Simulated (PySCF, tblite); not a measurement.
# C6H5N: changes of charge, electronic excitations, EPR parameters, part 2 of 3

tblite 0.8.0 and PySCF 2.14.0. Atoms count from 0. Earlier steps stand in the parts before.

## 10. Single point (C₆H₅N): PBE0-D3(BJ)/ma-def2-SVP

Geometry: PBE0-D3(BJ)/def2-SVP, that of another charge or spin state.

What the job is given:

```
{"job": {"kind": "sp", "xc": "PBE0", "basis": "ma-def2-SVP", "d3": "d3bj", "grid": 2}, "charge": 0, "multiplicity": 1}
C     -2.808290     0.564444    -0.252913
C     -1.397052     0.365857    -0.271413
C     -0.170343     0.184730    -0.277225
C      1.191380     0.011472    -0.336130
C      1.903216    -0.605071     0.694490
C      3.289886    -0.780763     0.619645
N      4.447564    -0.924124     0.562472
H     -3.103079     1.067294     0.687042
H     -3.308563    -0.423890    -0.236047
H     -3.158190     1.140006    -1.122615
H      1.728033     0.370259    -1.224866
H      1.390227    -0.968583     1.593284
```

The program printed:

```text
coarse grid: 10680 points
cycle   1  E = -285.6672579601  dE =  8.901e-01  |g| = 4.139e-01  |ddm| = 1.485e+01
cycle   2  E = -285.5328413232  dE =  1.344e-01  |g| = 8.746e-01  |ddm| = 2.772e+00
cycle   3  E = -285.7108405977  dE = -1.780e-01  |g| = 1.156e-01  |ddm| = 1.891e+00
cycle   4  E = -285.7138157982  dE = -2.975e-03  |g| = 4.609e-02  |ddm| = 3.341e-01
cycle   5  E = -285.7141268581  dE = -3.111e-04  |g| = 3.017e-02  |ddm| = 9.785e-02
cycle   6  E = -285.7143575073  dE = -2.306e-04  |g| = 4.562e-03  |ddm| = 6.558e-02
cycle   7  E = -285.7143633000  dE = -5.793e-06  |g| = 1.094e-03  |ddm| = 3.156e-02
final grid: 105104 points
cycle   8  E = -285.7551265260  dE = -1.673e-05  |g| = 4.974e-03  |ddm| = 1.084e-01
cycle   9  E = -285.7551244751  dE =  2.051e-06  |g| = 5.791e-03  |ddm| = 2.871e-02
cycle  10  E = -285.7551322127  dE = -7.738e-06  |g| = 2.315e-03  |ddm| = 1.185e-02
cycle  11  E = -285.7551336095  dE = -1.397e-06  |g| = 2.802e-04  |ddm| = 4.133e-03
cycle  12  E = -285.7551336274  dE = -1.789e-08  |g| = 1.173e-04  |ddm| = 7.304e-04
cycle  13  E = -285.7551336310  dE = -3.612e-09  |g| = 3.373e-05  |ddm| = 2.127e-04
converged SCF energy = -285.7551336310
```

Wall time 9.8 s (1 thread of Arm Neoverse N1, shared host).

## 11. Single point (C₆H₅N+ (doublet), C[C]=[C+]/C=C/C#N): PBE0-D3(BJ)/ma-def2-SVP

Geometry: PBE0-D3(BJ)/def2-SVP.

The job, as its differences from that of step 10:

```diff
@@ -1,2 +1,2 @@
-{"job": {"kind": "sp", "xc": "PBE0", "basis": "ma-def2-SVP", "d3": "d3bj", "grid": 2}, "charge": 0, "multiplicity": 1}
+{"job": {"kind": "sp", "xc": "PBE0", "basis": "ma-def2-SVP", "d3": "d3bj", "grid": 2}, "charge": 1, "multiplicity": 2}
 C     -2.808290     0.564444    -0.252913
```

The program printed:

```text
final grid: 105104 points
cycle   1  E = -285.4024572875  dE = -5.537e-03  |g| = 1.859e-01  |ddm| = 1.047e+00
cycle   2  E = -285.3748029713  dE =  2.765e-02  |g| = 2.962e-01  |ddm| = 1.133e+00
cycle   3  E = -285.4201191465  dE = -4.532e-02  |g| = 1.026e-01  |ddm| = 6.143e-01
cycle   4  E = -285.4249160559  dE = -4.797e-03  |g| = 1.671e-02  |ddm| = 2.260e-01
cycle   5  E = -285.4250905446  dE = -1.745e-04  |g| = 8.115e-03  |ddm| = 7.852e-02
cycle   6  E = -285.4251649249  dE = -7.438e-05  |g| = 4.081e-03  |ddm| = 3.120e-02
cycle   7  E = -285.4251935271  dE = -2.860e-05  |g| = 2.258e-03  |ddm| = 2.003e-02
cycle   8  E = -285.4252026299  dE = -9.103e-06  |g| = 1.714e-03  |ddm| = 1.561e-02
cycle   9  E = -285.4252052407  dE = -2.611e-06  |g| = 5.220e-04  |ddm| = 5.801e-03
cycle  10  E = -285.4252059579  dE = -7.171e-07  |g| = 2.823e-04  |ddm| = 5.325e-03
cycle  11  E = -285.4252061148  dE = -1.569e-07  |g| = 1.667e-04  |ddm| = 2.653e-03
cycle  12  E = -285.4252061555  dE = -4.073e-08  |g| = 5.605e-05  |ddm| = 1.439e-03
cycle  13  E = -285.4252061594  dE = -3.834e-09  |g| = 3.003e-05  |ddm| = 3.834e-04
converged SCF energy = -285.4252061594
```

Wall time 23 s (1 thread of Arm Neoverse N1, shared host); peak memory 0.58 GiB.

## 12. Single point (C₆H₅N): PBE0-D3(BJ)/ma-def2-SVP in dichloromethane

Geometry: PBE0-D3(BJ)/def2-SVP.

What the job is given:

```
{"job": {"kind": "sp", "xc": "PBE0", "basis": "ma-def2-SVP", "d3": "d3bj", "grid": 2, "solvent": "dichloromethane"}, "charge": 0, "multiplicity": 1}
C     -2.830556     0.565759    -0.256654
C     -1.395834     0.357198    -0.261926
C     -0.192733     0.178012    -0.258471
C      1.207884    -0.012840    -0.291486
C      1.914508    -0.609303     0.694670
C      3.324437    -0.782037     0.621227
N      4.474806    -0.932214     0.579239
H     -3.145011     1.107035     0.649672
H     -3.365767    -0.396975    -0.273511
H     -3.151919     1.149681    -1.132647
H      1.739879     0.350814    -1.178377
H      1.416066    -0.983726     1.593196
```

The program printed:

```text
final grid: 105104 points
cycle   1  E = -285.7690961279  dE = -2.928e-04  |g| = 7.444e-02  |ddm| = 5.988e-01
cycle   2  E = -285.7644692941  dE =  4.627e-03  |g| = 1.619e-01  |ddm| = 5.430e-01
cycle   3  E = -285.7703112272  dE = -5.842e-03  |g| = 6.857e-03  |ddm| = 3.215e-01
cycle   4  E = -285.7703217363  dE = -1.051e-05  |g| = 3.347e-03  |ddm| = 2.153e-02
cycle   5  E = -285.7703243795  dE = -2.643e-06  |g| = 9.891e-04  |ddm| = 8.893e-03
cycle   6  E = -285.7703245829  dE = -2.034e-07  |g| = 5.062e-04  |ddm| = 3.197e-03
cycle   7  E = -285.7703246499  dE = -6.708e-08  |g| = 1.050e-04  |ddm| = 9.678e-04
cycle   8  E = -285.7703246530  dE = -3.068e-09  |g| = 2.272e-05  |ddm| = 3.220e-04
converged SCF energy = -285.7703246530
```

Wall time 11 s (1 thread of Arm Neoverse N1, shared host); peak memory 0.67 GiB.

## 13. Single point (C6H5N+ (doublet), C[C]=[C+]/C=C/C#N): PBE0-D3(BJ)/ma-def2-SVP in dichloromethane

Geometry: PBE0-D3(BJ)/def2-SVP.

What the job is given:

```
{"job": {"kind": "sp", "xc": "PBE0", "basis": "ma-def2-SVP", "d3": "d3bj", "grid": 2, "solvent": "dichloromethane"}, "charge": 1, "multiplicity": 2}
C     -2.808290     0.564444    -0.252913
C     -1.397052     0.365857    -0.271413
C     -0.170343     0.184730    -0.277225
C      1.191380     0.011472    -0.336130
C      1.903216    -0.605071     0.694490
C      3.289886    -0.780763     0.619645
N      4.447564    -0.924124     0.562472
H     -3.103079     1.067294     0.687042
H     -3.308563    -0.423890    -0.236047
H     -3.158190     1.140006    -1.122615
H      1.728033     0.370259    -1.224866
H      1.390227    -0.968583     1.593284
```

The program printed:

```text
final grid: 105104 points
cycle   1  E = -285.5050787992  dE =  5.056e-04  |g| = 8.686e-02  |ddm| = 9.683e-01
cycle   2  E = -285.4906443421  dE =  1.443e-02  |g| = 1.953e-01  |ddm| = 5.935e-01
cycle   3  E = -285.5086161772  dE = -1.797e-02  |g| = 8.614e-03  |ddm| = 4.121e-01
cycle   4  E = -285.5086677568  dE = -5.158e-05  |g| = 3.945e-03  |ddm| = 3.856e-02
cycle   5  E = -285.5086833685  dE = -1.561e-05  |g| = 1.720e-03  |ddm| = 1.319e-02
cycle   6  E = -285.5086877623  dE = -4.394e-06  |g| = 1.039e-03  |ddm| = 7.447e-03
cycle   7  E = -285.5086894466  dE = -1.684e-06  |g| = 6.221e-04  |ddm| = 4.969e-03
cycle   8  E = -285.5086897770  dE = -3.304e-07  |g| = 2.147e-04  |ddm| = 1.931e-03
cycle   9  E = -285.5086898407  dE = -6.376e-08  |g| = 9.145e-05  |ddm| = 1.050e-03
cycle  10  E = -285.5086898533  dE = -1.257e-08  |g| = 5.488e-05  |ddm| = 5.384e-04
cycle  11  E = -285.5086898578  dE = -4.474e-09  |g| = 3.530e-05  |ddm| = 2.758e-04
converged SCF energy = -285.5086898578
```

Wall time 21 s (1 thread of Arm Neoverse N1, shared host); peak memory 0.66 GiB.

## 14. Single point (C₆H₅N− (doublet)): PBE0-D3(BJ)/ma-def2-SVP

Geometry: PBE0-D3(BJ)/def2-SVP, that of another charge or spin state.

What the job is given:

```
{"job": {"kind": "sp", "xc": "PBE0", "basis": "ma-def2-SVP", "d3": "d3bj", "grid": 2}, "charge": -1, "multiplicity": 2}
C     -2.830556     0.565759    -0.256654
C     -1.395834     0.357198    -0.261926
C     -0.192733     0.178012    -0.258471
C      1.207884    -0.012840    -0.291486
C      1.914508    -0.609303     0.694670
C      3.324437    -0.782037     0.621227
N      4.474806    -0.932214     0.579239
H     -3.145011     1.107035     0.649672
H     -3.365767    -0.396975    -0.273511
H     -3.151919     1.149681    -1.132647
H      1.739879     0.350814    -1.178377
H      1.416066    -0.983726     1.593196
```

The program printed:

```text
final grid: 105104 points
cycle   1  E = -285.5816682621  dE =  1.662e-01  |g| = 4.424e-01  |ddm| = 4.183e+02
cycle   2  E = -285.1251201055  dE =  4.565e-01  |g| = 1.023e+00  |ddm| = 4.178e+02
cycle   3  E = -285.7390977778  dE = -6.140e-01  |g| = 2.327e-01  |ddm| = 2.236e+00
cycle   4  E = -285.7668250803  dE = -2.773e-02  |g| = 1.216e-01  |ddm| = 5.836e-01
cycle   5  E = -285.7762260650  dE = -9.401e-03  |g| = 5.130e-02  |ddm| = 3.475e-01
cycle   6  E = -285.7777603146  dE = -1.534e-03  |g| = 2.297e-02  |ddm| = 1.862e-01
cycle   7  E = -285.7780587115  dE = -2.984e-04  |g| = 8.724e-03  |ddm| = 1.055e-01
cycle   8  E = -285.7781081087  dE = -4.940e-05  |g| = 1.955e-03  |ddm| = 3.563e-02
cycle   9  E = -285.7781139940  dE = -5.885e-06  |g| = 9.919e-04  |ddm| = 1.921e-02
cycle  10  E = -285.7781157245  dE = -1.731e-06  |g| = 5.710e-04  |ddm| = 1.059e-02
cycle  11  E = -285.7781163283  dE = -6.038e-07  |g| = 2.100e-04  |ddm| = 5.689e-03
cycle  12  E = -285.7781164264  dE = -9.806e-08  |g| = 1.306e-04  |ddm| = 1.869e-03
cycle  13  E = -285.7781164479  dE = -2.151e-08  |g| = 7.047e-05  |ddm| = 7.204e-04
cycle  14  E = -285.7781164559  dE = -8.033e-09  |g| = 4.309e-05  |ddm| = 7.594e-04
converged SCF energy = -285.7781164559
```

Run time: 25 s. Hardware: 1 thread of Arm Neoverse N1, shared host; peak memory 0.58 GiB.

## 15. Geometry optimisation with GFN2-xTB

This step treats C6H5N− (doublet), labelled `C[C]=C=CC=C=[N-]` (the label fixes atoms and charge, not where charge and spin sit).

What the job is given:

```
{"job": {"kind": "relax", "xc": "GFN2-xTB", "basis": "xTB"}, "charge": -1, "multiplicity": 2}
C     -2.814300     0.559600    -0.261900
C     -1.406600     0.365900    -0.284900
C     -0.175300     0.170400    -0.255300
C      1.205400     0.001800    -0.312100
C      1.911300    -0.613100     0.706000
C      3.313400    -0.783800     0.612400
N      4.475200    -0.926400     0.568200
H     -3.133600     1.116100     0.654700
H     -3.356800    -0.403800    -0.274700
H     -3.161300     1.147000    -1.127300
H      1.733000     0.346800    -1.185200
H      1.407600    -0.990400     1.593100
```

The program printed:

```text
step      E/eV     max force
  0    -499.56371    3.493
  1    -499.51293    6.168
  2    -499.68520    1.635
  3    -499.69630    1.427
  4    -499.70315    0.973
  5    -499.70850    0.358
  6    -499.71082    0.130
  7    -499.71192    0.089
  8    -499.71294    0.080
  9    -499.71330    0.059
 10    -499.71369    0.047
 11    -499.71392    0.042
 12    -499.71408    0.049
 13    -499.71425    0.057
 14    -499.71453    0.057
 15    -499.71488    0.068
 16    -499.71519    0.058
 17    -499.71536    0.042
 18    -499.71547    0.034
 19    -499.71560    0.049
 20    -499.71571    0.043
 21    -499.71576    0.019
 22    -499.71578    0.010
 23    -499.71580    0.011
 24    -499.71582    0.019
 25    -499.71585    0.022
 26    -499.71589    0.020
 27    -499.71593    0.025
 28    -499.71599    0.025
 29    -499.71606    0.022
 30    -499.71613    0.020
 31    -499.71619    0.024
 32    -499.71624    0.025
 33    -499.71630    0.023
 34    -499.71637    0.025
 35    -499.71647    0.027
 36    -499.71657    0.025
 37    -499.71663    0.020
 38    -499.71666    0.016
 39    -499.71669    0.016
 40    -499.71673    0.018
 41    -499.71676    0.018
 42    -499.71678    0.013
 43    -499.71680    0.013
 44    -499.71682    0.016
 45    -499.71686    0.020
 46    -499.71691    0.020
 47    -499.71695    0.017
 48    -499.71699    0.019
 49    -499.71704    0.023
 50    -499.71714    0.036
 51    -499.71731    0.060
 52    -499.71753    0.057
 53    -499.71782    0.064
 54    -499.71821    0.094
 55    -499.71796    0.275
 56    -499.71908    0.113
 57    -499.71955    0.115
 58    -499.72033    0.036
 59    -499.72036    0.015
 60    -499.72040    0.026
 61    -499.72044    0.043
 62    -499.72051    0.050
 63    -499.72057    0.034
 64    -499.72062    0.022
 65    -499.72066    0.022
 66    -499.72071    0.039
 67    -499.72076    0.034
 68    -499.72079    0.015
 69    -499.72080    0.012
 70    -499.72082    0.018
 71    -499.72084    0.030
 72    -499.72087    0.031
 73    -499.72090    0.022
 74    -499.72093    0.017
 75    -499.72097    0.031
 76    -499.72104    0.053
 77    -499.72113    0.061
 78    -499.72122    0.044
 79    -499.72126    0.016
 80    -499.72127    0.012
 81    -499.72128    0.016
 82    -499.72129    0.014
 83    -499.72129    0.008
```

The steps of the relaxation: (not every step is listed) (the energy doesn't fall at every step)

| step | energy from step 0 (eV) | largest force (eV/Å) |
| --- | --- | --- |
| 0 | 0.0000 | 3.4926 |
| 1 | 0.0508 | 6.1682 |
| 2 | -0.1215 | 1.6345 |
| 3 | -0.1326 | 1.4267 |
| 4 | -0.1394 | 0.9726 |
| 5 | -0.1448 | 0.3577 |
| 6 | -0.1471 | 0.1297 |
| 7 | -0.1482 | 0.0891 |
| 8 | -0.1492 | 0.0800 |
| 15 | -0.1512 | 0.0678 |
| 22 | -0.1521 | 0.0100 |
| 29 | -0.1524 | 0.0217 |
| 36 | -0.1529 | 0.0252 |
| 43 | -0.1531 | 0.0130 |
| 50 | -0.1534 | 0.0359 |
| 57 | -0.1558 | 0.1148 |
| 64 | -0.1569 | 0.0216 |
| 71 | -0.1571 | 0.0302 |
| 78 | -0.1575 | 0.0435 |
| 79 | -0.1575 | 0.0157 |
| 80 | -0.1576 | 0.0118 |
| 81 | -0.1576 | 0.0155 |
| 82 | -0.1576 | 0.0144 |
| 83 | -0.1576 | 0.0075 |

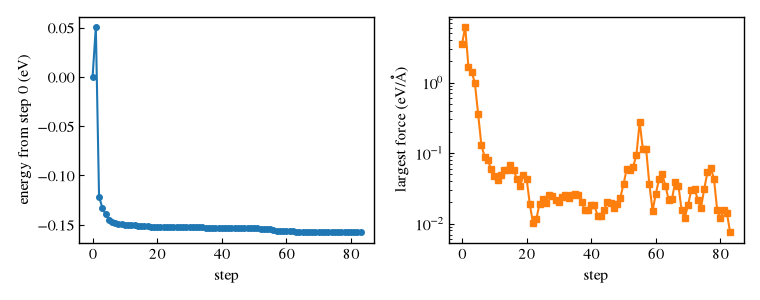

Energy and force, step by step.

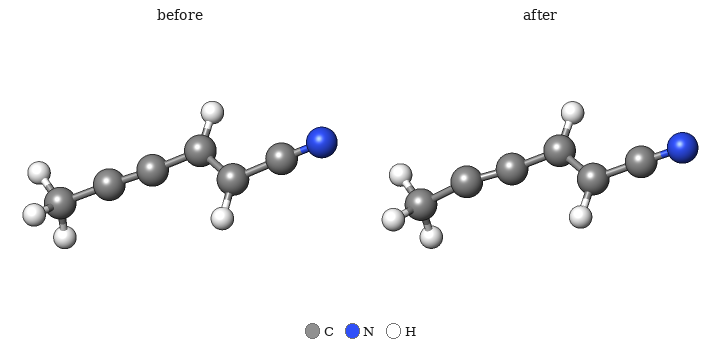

The geometry before (left) and after (right).

Close pairs (by a distance rule), those that changed most:

| bond | before (Å) | after (Å) | change (Å) |
| --- | --- | --- | --- |
| C4–C5 | 1.416 | 1.362 | -0.053 |
| C0–C1 | 1.421 | 1.458 | +0.037 |
| C3–C4 | 1.383 | 1.410 | +0.027 |
| C1–C2 | 1.247 | 1.225 | -0.022 |
| C0–H7 | 1.119 | 1.097 | -0.022 |
| C2–C3 | 1.392 | 1.373 | -0.020 |
| C3–H10 | 1.077 | 1.087 | +0.010 |
| C0–H9 | 1.102 | 1.095 | -0.007 |

The end geometry stands in the next job.

## 16. Infrared spectrum with GFN2-xTB

What the job is given:

```
{"job": {"kind": "ir", "xc": "GFN2-xTB", "basis": "xTB"}, "charge": -1, "multiplicity": 2}
C     -2.801112     0.550558    -0.236855
C     -1.344511     0.557457    -0.180919
C     -0.174893     0.214063    -0.298508
C      1.183363     0.022499    -0.346400
C      1.925038    -0.591213     0.684458
C      3.266657    -0.821269     0.629670
N      4.421365    -1.030564     0.602991
H     -3.230061     1.028443     0.652430
H     -3.212106    -0.468376    -0.297531
H     -3.150179     1.104366    -1.115013
H      1.708932     0.328628    -1.247527
H      1.405662    -0.904559     1.586082
```

The program printed:

```text
mode    cm-1     km/mol
  1      18.8      0.51
  2      79.0      3.30
  3      85.8      1.65
  4     137.0     30.29
  5     200.2      7.91
  6     249.1      1.10
  7     314.6      5.92
  8     416.3     24.13
  9     446.3      0.72
 10     519.8      9.47
 11     546.3      0.17
 12     704.8     12.30
 13     846.0      9.92
 14    1023.4     20.79
 15    1034.5     20.91
 16    1073.2      1.52
 17    1179.2     12.78
 18    1229.7      1.38
 19    1299.1     35.87
 20    1394.3     74.54
 21    1490.0      1.52
 22    1499.1      4.62
 23    1508.1      2.52
 24    2220.4    913.12
 25    2255.7    324.74
 26    2823.8    187.33
 27    2891.2    152.54
 28    2926.4    184.27
 29    2968.1    102.23
 30    2979.4    166.88
ZPE 217.479  H(298)-E 242.772  G(298)-E 129.517 kJ/mol  S 379.86 J/(mol K)
```

Which atoms move in the most intense modes:

| cm⁻¹ | km/mol | atoms |
| --- | --- | --- |
| 1394 | 74.5 | H9 28 %, H7 26 %, H8 26 %, C0 20 % |
| 2220 | 913.1 | C2 37 %, C1 34 %, C5 17 % |
| 2256 | 324.7 | C5 46 %, N6 24 %, C2 14 %, C1 12 % |
| 2824 | 187.3 | H8 87 % |
| 2891 | 152.5 | H7 78 %, H9 11 % |
| 2926 | 184.3 | H9 82 %, H7 11 % |
| 2968 | 102.2 | H10 90 % |
| 2979 | 166.9 | H11 90 % |

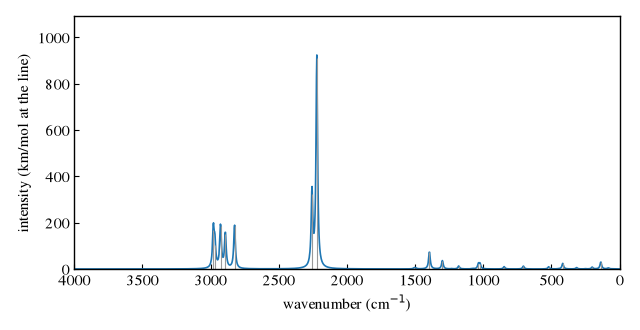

The infrared spectrum from these modes, unscaled. Lines are broadened to a width of 14 cm⁻¹ (Lorentzian).

## 17. Geometry optimisation at PBE0-D3(BJ)/def2-SVP

This step treats C6H5N− (doublet), labelled `C[C]=C=CC=C=[N-]` (the label fixes atoms and charge, not where charge and spin sit).

The job, as its differences from that of step 16:

```diff
@@ -1,2 +1,2 @@
-{"job": {"kind": "ir", "xc": "GFN2-xTB", "basis": "xTB"}, "charge": -1, "multiplicity": 2}
+{"job": {"xc": "PBE0", "basis": "def2-SVP", "d3": "d3bj", "grid": 1, "kind": "geom"}, "charge": -1, "multiplicity": 2}
 C     -2.801112     0.550558    -0.236855
```

The program printed:

```text
step   0  E = -285.76510926  max force = 0.029599
step   1  E = -285.76808595  max force = 0.003072
step   2  E = -285.76818052  max force = 0.000673
step   3  E = -285.76818637  max force = 0.000153
optimisation converged
```

It took 55 s on 1 thread of Arm Neoverse N1, shared host.

Along the way:

| step | energy from step 0 (eV) | largest force component (eV/Å) |
| --- | --- | --- |
| 0 | 0.0000 | 1.5220 |
| 1 | -0.0810 | 0.1580 |
| 2 | -0.0836 | 0.0346 |
| 3 | -0.0837 | 0.0079 |

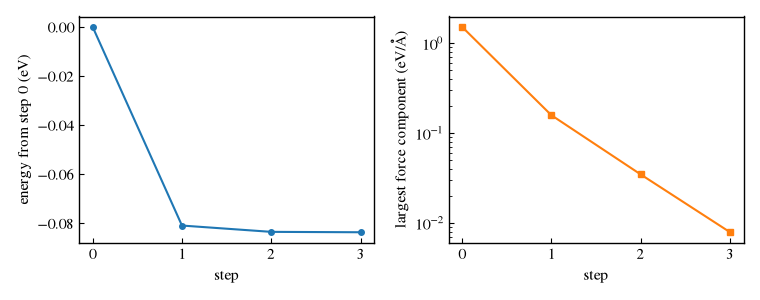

Energy and force, step by step.

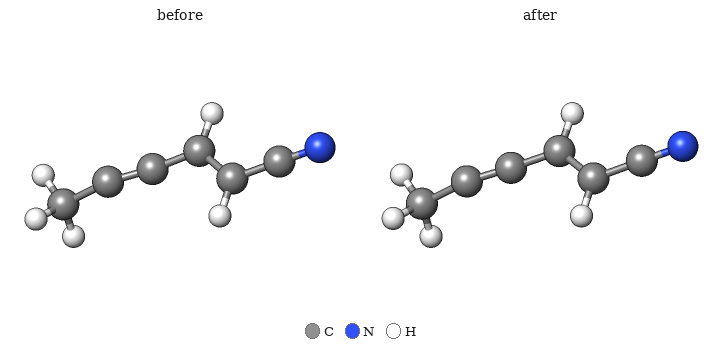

Before and after, at one scale.

Distances of close pairs at the start and the end, largest changes first:

| bond | before (Å) | after (Å) | change (Å) |
| --- | --- | --- | --- |
| C4–C5 | 1.362 | 1.393 | +0.031 |
| C2–C3 | 1.373 | 1.388 | +0.015 |
| C1–C2 | 1.225 | 1.239 | +0.015 |
| C0–H8 | 1.100 | 1.112 | +0.011 |
| C3–C4 | 1.410 | 1.421 | +0.011 |
| C0–H7 | 1.097 | 1.107 | +0.011 |
| C0–H9 | 1.095 | 1.105 | +0.010 |
| C3–H10 | 1.087 | 1.097 | +0.010 |

The next job starts from the end point, and lists it.

| at the end point | value |
| --- | --- |
| point group (found at 0.08 Å tolerance) | C1 |
| rotational constants (GHz, main isotopes) | 30.642, 0.831, 0.815 |
| ⟨S²⟩ | 0.763 |

## 18. Single point (C₆H₅N): PBE0-D3(BJ)/ma-def2-SVP

Geometry: PBE0-D3(BJ)/def2-SVP, that of another charge or spin state.

What the job is given:

```
{"job": {"kind": "sp", "xc": "PBE0", "basis": "ma-def2-SVP", "d3": "d3bj", "grid": 2}, "charge": 0, "multiplicity": 1}
C     -2.827252     0.566195    -0.244002
C     -1.373005     0.566012    -0.185872
C     -0.170697     0.274148    -0.258619
C      1.190891     0.012902    -0.323744
C      1.957019    -0.611648     0.697561
C      3.325778    -0.859049     0.615899
N      4.483834    -1.075341     0.561879
H     -3.293378     1.059208     0.631326
H     -3.271787    -0.451223    -0.300751
H     -3.193023     1.114764    -1.131359
H      1.715952     0.314125    -1.238605
H      1.455733    -0.922611     1.619458
```

The program printed:

```text
coarse grid: 10680 points
cycle   1  E = -285.6635603456  dE =  7.915e-01  |g| = 4.063e-01  |ddm| = 6.610e+00
cycle   2  E = -285.5163923423  dE =  1.472e-01  |g| = 8.951e-01  |ddm| = 2.641e+00
cycle   3  E = -285.7058852563  dE = -1.895e-01  |g| = 1.095e-01  |ddm| = 1.280e+00
cycle   4  E = -285.7084859383  dE = -2.601e-03  |g| = 4.694e-02  |ddm| = 4.772e-01
cycle   5  E = -285.7088289773  dE = -3.430e-04  |g| = 2.936e-02  |ddm| = 1.087e-01
cycle   6  E = -285.7090471539  dE = -2.182e-04  |g| = 4.922e-03  |ddm| = 6.848e-02
cycle   7  E = -285.7090538880  dE = -6.734e-06  |g| = 1.163e-03  |ddm| = 1.567e-02
final grid: 105104 points
cycle   8  E = -285.7502932472  dE = -1.664e-05  |g| = 4.962e-03  |ddm| = 7.689e-02
cycle   9  E = -285.7502892175  dE =  4.030e-06  |g| = 6.418e-03  |ddm| = 2.974e-02
cycle  10  E = -285.7502985457  dE = -9.328e-06  |g| = 2.636e-03  |ddm| = 1.516e-02
cycle  11  E = -285.7503003481  dE = -1.802e-06  |g| = 3.055e-04  |ddm| = 3.604e-03
cycle  12  E = -285.7503003696  dE = -2.151e-08  |g| = 1.313e-04  |ddm| = 5.877e-04
cycle  13  E = -285.7503003744  dE = -4.708e-09  |g| = 3.598e-05  |ddm| = 2.495e-04
converged SCF energy = -285.7503003744
```

It took 9 s on 1 thread of Arm Neoverse N1, shared host.

(Part 2 of 3 ends here.)
